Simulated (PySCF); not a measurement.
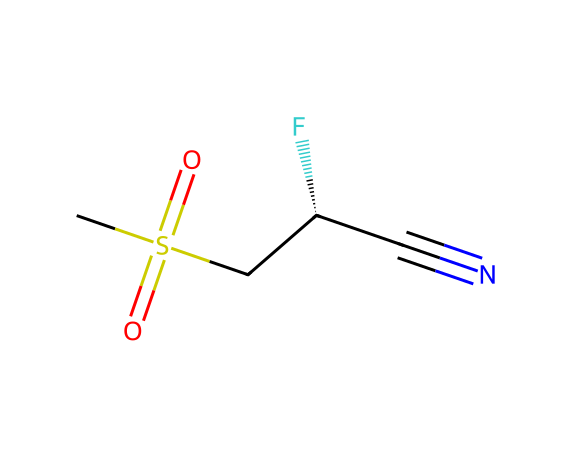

Skeletal drawing of a molecule.

Write the SMILES.

CS(=O)(=O)C[C@H](F)C#N

What is the molecular formula?

C4H6FNO2S.

An optimisation with GFN2-xTB gave a structure of which point group?

C1.

More results for the same structure follow; atom numbers are the same in all pictures, views and colours differ. The computed structure is the end point of a GFN2-xTB optimisation. No frequency run is at hand to confirm it as a minimum.

Shape

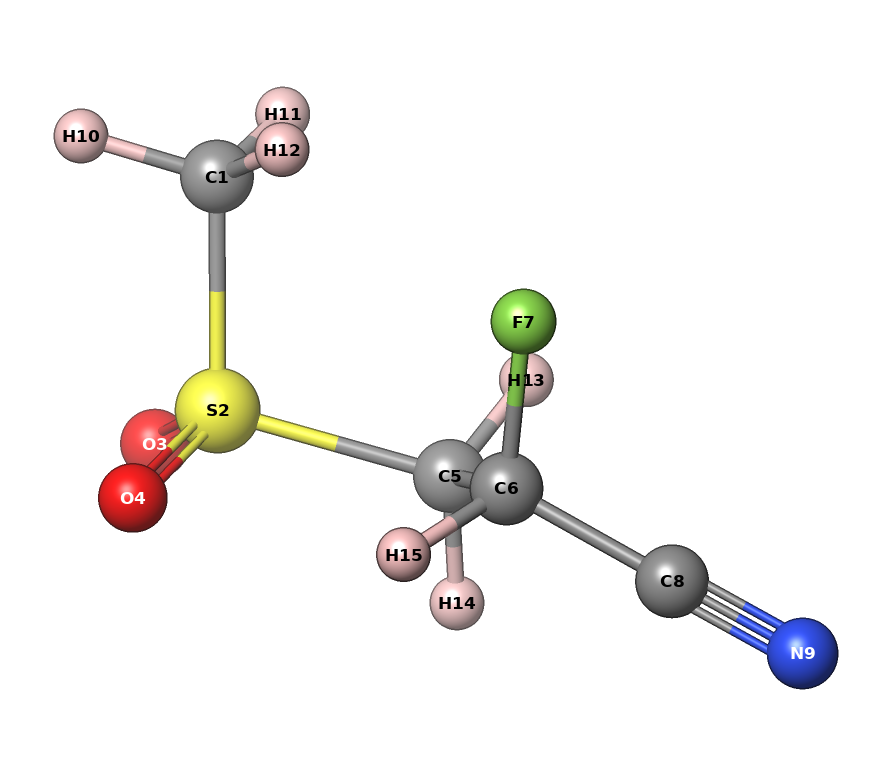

C5 lies behind C6. The molecule seen a little off the C6–C5 bond, C6 in front. Atoms fade into the background with distance from the viewer. No frequency run is at hand to confirm it as a minimum.

What is the torsion angle F7–C6–C5–S2? The sign is positive where the front bond must turn clockwise to cover the back bond.

−74°, synclinal (gauche). The bonds about C6–C5 are staggered.

Electronic properties

No frequency run is at hand to confirm it as a minimum. Properties computed with PBE0/def2-SVPD, gas phase (PySCF 2.14.0). Excitations: vertical, linear response.

Predict the main results.

- dipole moment: 3.20 D
- HOMO energy (Kohn–Sham orbital): −9.04 eV
- LUMO energy (Kohn–Sham orbital): −0.85 eV
- HOMO–LUMO gap: 8.19 eV
- mean static polarisability: 78.6 bohr³
- lowest vertical singlet excitation: 7.04 eV
- its oscillator strength: 0.015
- brightest of the 6 lowest singlets: 7.83 eV
- its oscillator strength: 0.13

Quadrupole coupling

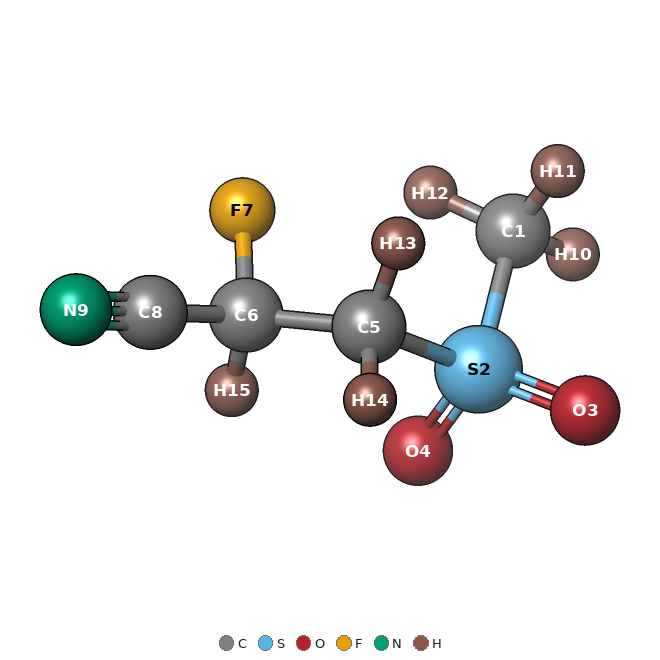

No frequency run is at hand to confirm it as a minimum. Electric field gradients from the ground-state density, PBE0/pcSseg-1 (PySCF 2.14.0), non-relativistic apart from any core potentials.

Give the largest field-gradient component, the quadrupole coupling constant and the asymmetry for 33S at S2 (Q = −67.81 mb), 17O at O3 (Q = −25.6 mb), 17O at O4 (Q = −25.6 mb), 14N at N9 (Q = 20.44 mb), 2H at H10 (Q = 2.86 mb), 2H at H11 (Q = 2.86 mb).

| atom | V_zz (a.u.) | e²qQ/h (MHz) | η |
| --- | --- | --- | --- |
| S2 | −0.216 | 3.43 | 0.95 |
| O3 | 1.337 | −8.04 | 0.12 |
| O4 | 1.304 | −7.84 | 0.11 |
| N9 | −1.034 | −4.96 | 0.18 |
| H10 | 0.317 | 0.213 | 0.05 |
| H11 | 0.319 | 0.214 | 0.05 |

NMR shielding

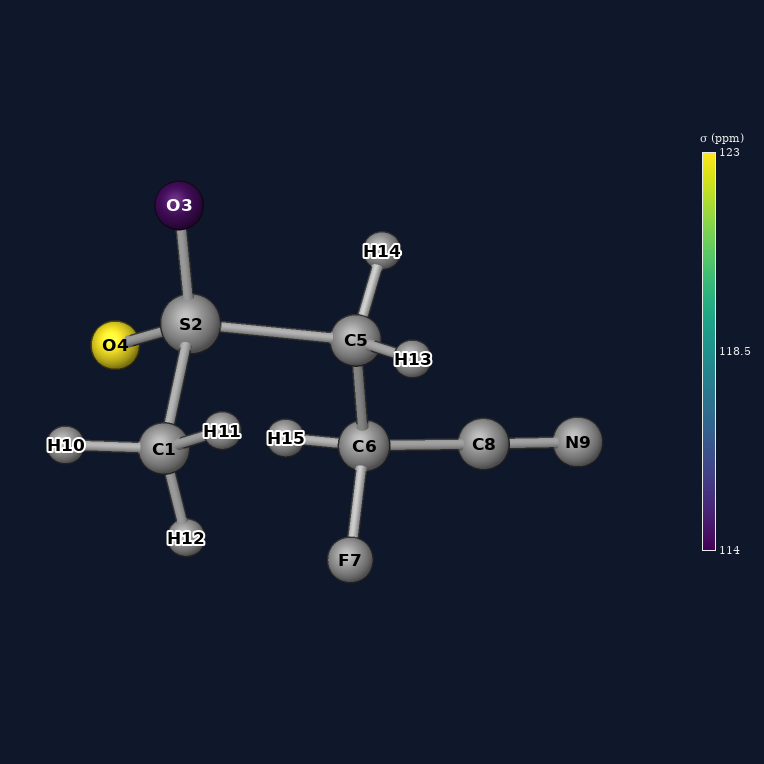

Atoms are coloured by their isotropic NMR shieldings (O only, the others grey). No frequency run is at hand to confirm it as a minimum. Level of theory: GIAO PBE0/pcSseg-1 NMR shielding, non-relativistic, gas phase (PySCF 2.14.0).

List the isotropic NMR shieldings of the O atoms.

```
atom  σ (ppm)
  O3    114.3
  O4    123.0
```

Wall-clock times with 15 atoms in the input: PBE0/pcSseg-1 NMR shielding, 80 s; TDDFT PBE0/def2-SVPD, 2.1 min. They ran on one thread (processor not recorded). Each time covers all that its run computed.
